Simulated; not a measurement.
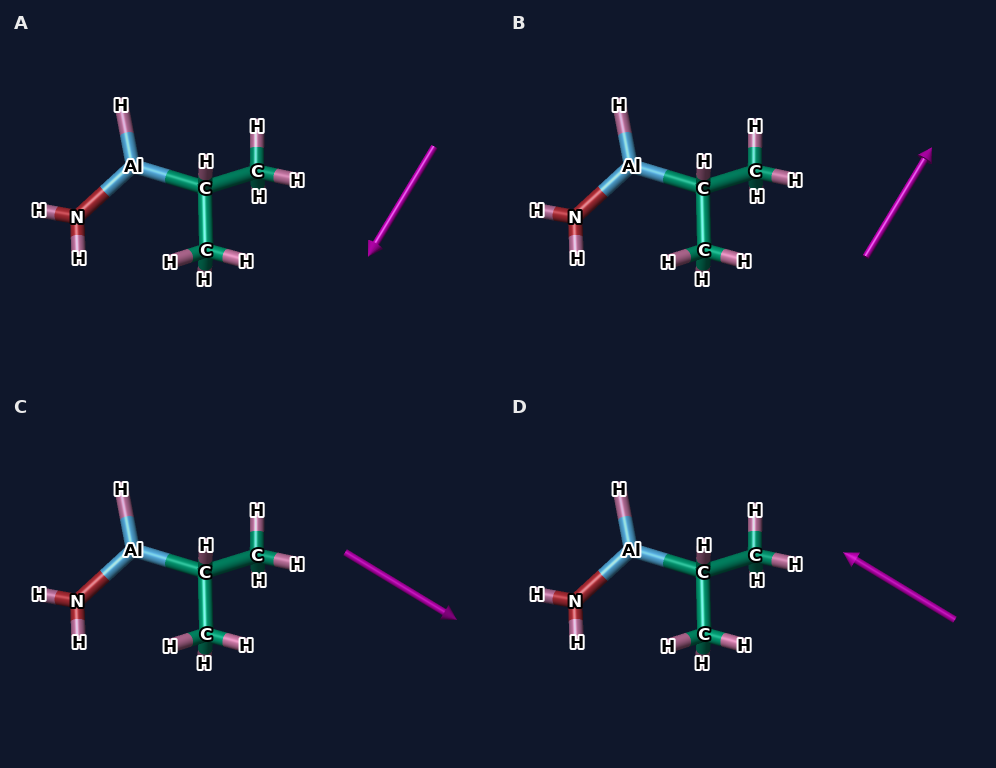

The same molecule four times, each with an arrow. The geometry was computed by an optimisation with PBE-D4/def2-SVP. No frequency run is at hand to confirm it as a minimum. Method: RKS PBE-D4/def2-SVP.

Which arrow points along the dipole moment, from the negative to the positive end?

A. The dipole moment is 1.33 D.

Time and hardware: the run behind this (15 atoms in its input) took 21 s on 2 threads of AMD EPYC 7R13. The host was shared with other jobs. The program was a development build.
